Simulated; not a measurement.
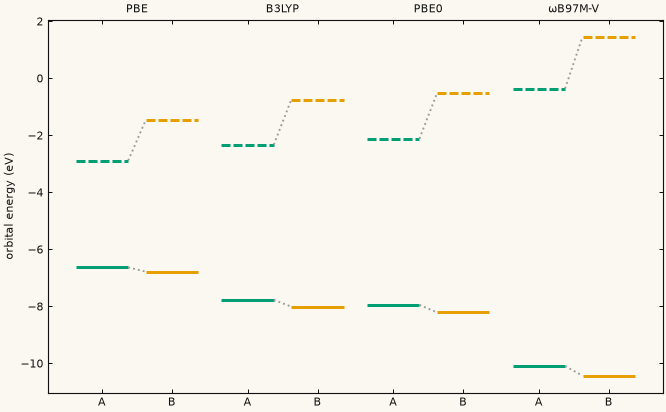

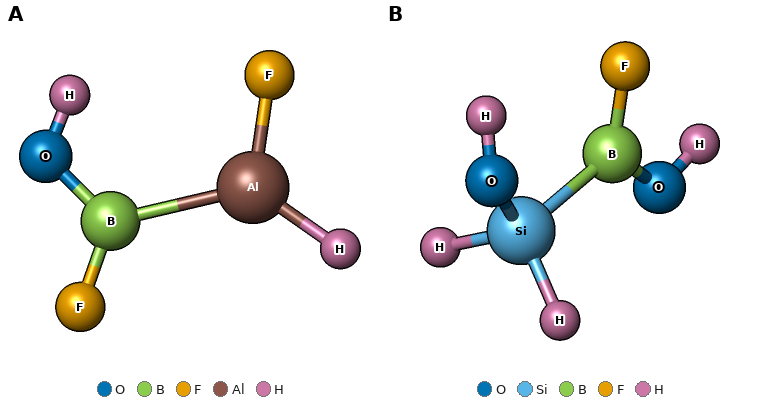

One change: A, AlBH₂OF₂ (SMILES O[B](F)[AlH][F]), becomes B, BSiH₄O₂F (SMILES O[SiH2]B(O)F). AlHF (bound through Al) on B is replaced by SiH₃O (bound through Si). HOMO (solid) and LUMO (dashed) computed in def2-TZVPP at PBE0-D4/def2-TZVP geometries, both minima by their frequencies, gas phase. Empty levels above zero depend strongly on the basis.

**What does the change do to HOMO and LUMO?**

PBE: the HOMO falls by 0.15 eV, the LUMO rises by 1.41 eV, and the separation goes from 3.75 to 5.31 eV. B3LYP: the HOMO falls by 0.24 eV, the LUMO rises by 1.58 eV, and the separation goes from 5.44 to 7.27 eV. PBE0: the HOMO falls by 0.26 eV, the LUMO rises by 1.59 eV, and the separation goes from 5.83 to 7.68 eV. ωB97M-V: the HOMO falls by 0.34 eV, the LUMO rises by 1.82 eV, and the separation goes from 9.74 to 11.89 eV.

**Do the functionals agree on the effect?**

They agree on the direction for both levels; the HOMO shift lies between −0.34 and −0.15 eV and the LUMO shift between 1.41 and 1.82 eV, while the separations themselves differ by up to 6.6 eV between functionals.

Caveats: one conformer of each flexible molecule.
